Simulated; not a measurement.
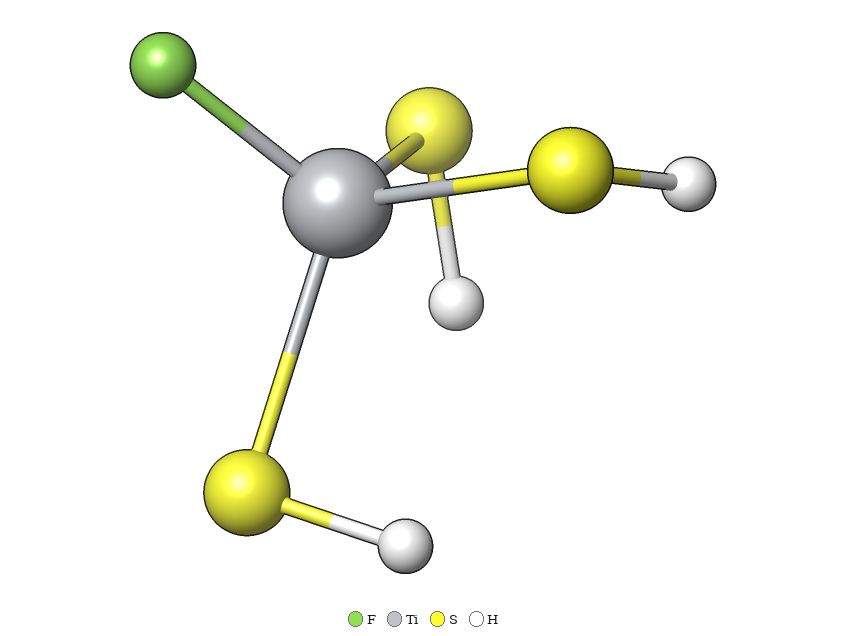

The structure as it stands in the input.

Input:

```yaml
crystal:
  periodic: [false, false, false]
  atoms:
    - {symbol: F, position_ang: [-2.043971, 1.382463, -0.016754]}
    - {symbol: Ti, position_ang: [-0.602974, 0.408402, -0.009983]}
    - {symbol: S, position_ang: [0.338430, 0.430844, 2.066000]}
    - {symbol: S, position_ang: [0.895859, 1.232868, -1.516659]}
    - {symbol: S, position_ang: [-1.117415, -1.740335, -0.571232]}
    - {symbol: H, position_ang: [1.577127, 0.458711, 1.539187]}
    - {symbol: H, position_ang: [1.275551, -0.010333, -1.867348]}
    - {symbol: H, position_ang: [-0.230507, -2.219720, 0.321087]}
basis:
  gaussian: {orbitals: def2-SVP}
hamiltonian: {xc: {name: r2SCAN}, dispersion: rvv10}
md: {timestep: 0.5 fs, n_steps: 30, ensemble: nvt_langevin, temperature: 500, initial_velocities: maxwell_boltzmann, friction: 0.01, seed: 326}
```

Command:

```sh
dft run in.yaml --threads 4 --pin off --events-out ev --progress --plain --max-ram 10444MiB
```

What the program printed (its end):

```
mean field -58370.08772631 eV, -2145.0611592753 hartree, gradient 2.2e-5 eV, S^2 0.000000; 0 other end points of the search recorded, 0 dependent functions left out
the calculation of the forces begins
reference -58370.08776408 eV, -2145.0611606636 hartree; 41, 41 occupied and 73, 73 virtual orbitals, 1317 factors
md step    29: t =    14.50 fs  T =   549.8 K  F+E_penalty+E_count = -58370.08772631 eV  E_kin = 0.568507 eV  (34 SCF iters)
these checks for a lower state are left out or cut short: starts, cluster_reference, orbital_swaps, neighbouring_geometries, increment
1317 factors; their error is unknown
mean field -58370.10376505 eV, -2145.0617486881 hartree, gradient 2.3e-5 eV, S^2 0.000000; 0 other end points of the search recorded, 0 dependent functions left out
the calculation of the forces begins
reference -58370.10380291 eV, -2145.0617500796 hartree; 41, 41 occupied and 73, 73 virtual orbitals, 1317 factors
1317 factors; their error is unknown
mean field -58370.10376505 eV, -2145.0617486881 hartree, gradient 2.3e-5 eV, S^2 0.000000; 1 other end points of the search recorded, 0 dependent functions left out
the calculation of the forces begins
reference -58370.10380291 eV, -2145.0617500796 hartree; 41, 41 occupied and 73, 73 virtual orbitals, 1317 factors
md step    30: t =    15.00 fs  T =   546.1 K  F+E_penalty+E_count = -58370.10376505 eV  E_kin = 0.564710 eV  (33 SCF iters)
Total energy: -58370.10380291 eV, -2145.0617500796 hartree
Atom 0 at    -1.955956     1.320037     0.003054 Å, force    -2.201361     1.619606     0.049907 eV/Å
Atom 1 at    -0.573417     0.409501    -0.052225 Å, force     1.795379    -2.085502     0.569371 eV/Å
Atom 2 at     0.305482     0.354383     2.085050 Å, force     0.069726    -0.055609    -0.276388 eV/Å
Atom 3 at     0.920584     1.318423    -1.467942 Å, force     0.577521    -0.316643    -0.656266 eV/Å
Atom 4 at    -1.137234    -1.759238    -0.593449 Å, force    -0.294249     0.463285    -0.508229 eV/Å
Atom 5 at     1.492398    -0.125975     1.617240 Å, force    -0.140119     0.140529     0.040596 eV/Å
Atom 6 at     1.341328     0.112436    -1.994837 Å, force    -0.265348     0.523963     0.305251 eV/Å
Atom 7 at    -0.230398    -2.070089     0.329890 Å, force     0.458450    -0.289628     0.475757 eV/Å
Dipole moment:     0.344833    -0.246758    -0.066929 e Å
```

The calculation finished and met its thresholds.

The run behind this (8 atoms in its input) took 1.7 min (wall time) on 4 threads of Intel Xeon Platinum 8488C. The host was shared with other jobs. The program was a development build.
